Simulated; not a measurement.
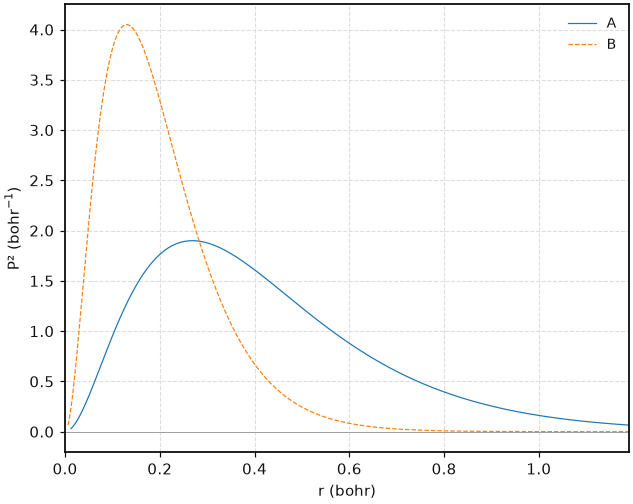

Two nuclei with the same 4 electrons, [He] 2s2, were computed: Be; O⁴⁺. Level of theory: non-relativistic Kohn-Sham, LDA (Slater exchange, Perdew-Wang correlation), spin-polarised, spherical densities, point nucleus. Computed with the in-house radial solver.

The plot shows P² of the 1s down orbital in both runs.

### Which curve belongs to which run?

A is Be (⟨r⟩ = 0.425 bohr, eigenvalue −104.9 eV); B is O⁴⁺ (⟨r⟩ = 0.200 bohr, eigenvalue −616.0 eV). The larger nuclear charge pulls the orbital in.

Of two timed runs behind this, the shorter took 0.73 s of wall time and the longer 1.2 s, on one thread (processor not recorded).
